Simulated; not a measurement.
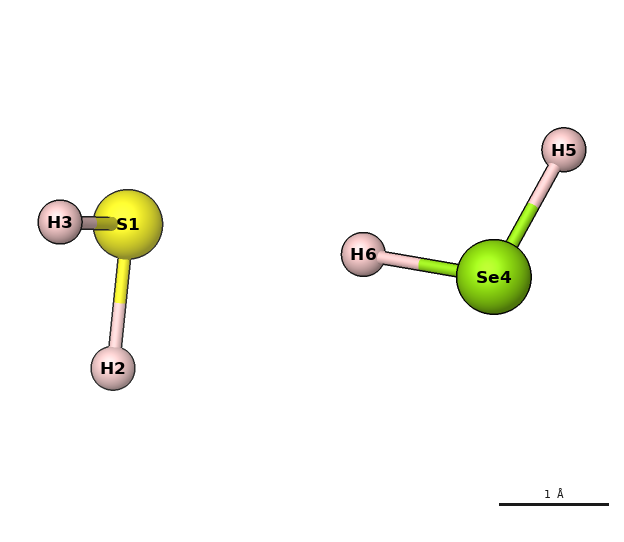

Source: calculation with the program.

The atoms are numbered. Geometry: a pair of rigid molecules at a changed separation.

Which atoms are bonded, and how long are the bonds?

| bond | length (Å) | order |
| --- | --- | --- |
| S1–H2 | 1.342 | single |
| S1–H3 | 1.342 | single |
| Se4–H5 | 1.467 | single |
| Se4–H6 | 1.473 | single |

Cost: the PBE-D4/def2-TZVPPD run behind this (6 atoms in its input) needed 1.7 s of wall time on 2 threads of Arm Neoverse V1. The host was shared, so the time is rough. The program was a development build.
